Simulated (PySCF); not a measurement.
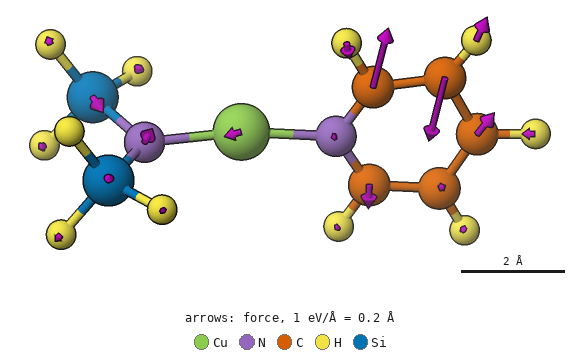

Starting geometry of C5H11CuN2Si2 with the computed forces as purple arrows. Style: ball-and-stick. Shown face on.

The start comes from GFN2-xTB. Its atoms were then displaced at random by about 0.03 Å.

Theory: PBE0-D3(BJ)/def2-SVP geometry optimisation, gas phase in PySCF 2.14.0, density-fitted response routines. 

**Is this structure relaxed? If not, where do the atoms go?**

It isn't relaxed: the largest force vector, on a C atom, is 7.53 eV/Å. The final displacements have little in common with the starting forces (cosine between the two patterns 0.27). An H atom moves most after the best rigid fit: 0.27 Å. Largest moves by element: H 0.27 Å, Cu 0.16 Å, C 0.10 Å, Si 0.07 Å, N 0.03 Å. Among the contacts that change: C–C 1.470 → 1.392 Å, C–H 1.166 → 1.092 Å, C–H 1.024 → 1.091 Å, Cu–N 1.907 → 1.842 Å. Bond angles that change, for instance: C–C–H 132.4° → 119.7°, C–C–H 110.9° → 121.1°, C–C–C 109.9° → 118.9°. After 10 geometry steps the energy has fallen by 23.9 kcal/mol. Cost: 2.6 min on 2 threads of Intel(R) Xeon(R) 6975P-C (shared host).
